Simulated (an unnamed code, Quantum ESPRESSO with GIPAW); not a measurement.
# The ²⁹Si spectrum of K₁₄Ti₂Si₅O₂₁ glass and what it is made of

The model of titanosilicate glass has 42 atoms (K₁₄Ti₂Si₅O₂₁). It was melted and quenched by classical molecular dynamics and then relaxed with PBE. GIPAW shieldings (PBE, Quantum ESPRESSO) of its 5 Si atoms became shifts by a line fitted to 11 measured values of crystals (zero: tetramethylsilane), with a scatter of 1.4 ppm. The spectrum is drawn for fast spinning at 18.8 T, each atom's line broadened by 4 ppm. The legend counts the atoms of each kind, Qⁿ having n bridging oxygens.

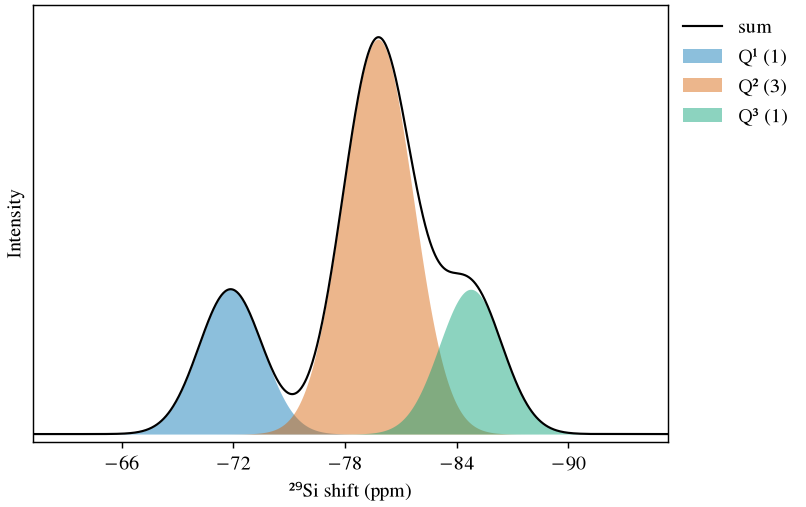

On average the isotropic shift is −71.8 ppm for Q¹ (one atom), −79.8 ppm for Q² and −84.8 ppm for Q³ (one atom). No two atoms of a glass have quite the same surroundings, which spreads their shifts into a band. Its humps here come from there being just 5 atoms. Real glasses cool far more slowly; the model shows how kinds of atom differ, and its counts of them shouldn't be taken over.

Unless a measurement is named, the values are calculated.

Measured cost of this study's runs, whether or not they are used above (PBE, K14Ti2Si5O21, 42 atoms), on shared hosts:

| program | run | k-mesh | cutoff | hardware | wall time |
| --- | --- | --- | --- | --- | --- |
| unnamed code | cell relaxation | 1×1×1 | 420 eV | 4 threads of Arm Neoverse V2 | 3.1 min |
| unnamed code | SCF and fields at the nuclei | 2×2×2 | 420 eV | 4 threads of Arm Neoverse V2 | 43 s |

Each time is that of one step. Some steps read the files of earlier runs, which need not all be listed here.

[This study's Quantum ESPRESSO runs used a patched development version (8.0dev).]
